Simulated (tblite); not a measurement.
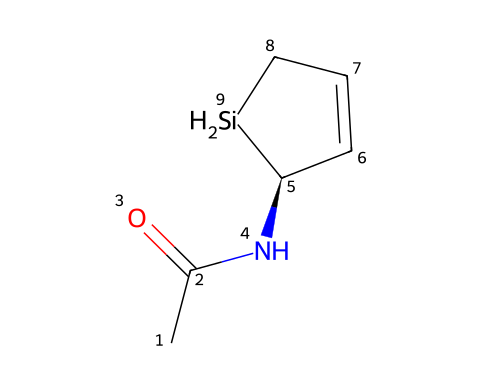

A structural formula, with wedges where it has stereocentres; small numbers name the atoms. The configuration is that of a computed structure (GFN2-xTB).

### What are the Cahn–Ingold–Prelog descriptors?

C5: S.

### Give a SMILES with the stereochemistry.

CC(=O)N[C@@H]1C=CC[SiH2]1

Timing: the GFN2-xTB harmonic vibrations run behind this (20 atoms in its input) took 0.79 s of wall time on one thread of Intel Xeon 6975P-C, with a peak memory of 0.18 GiB. The host was shared with other jobs, which can slow a run.
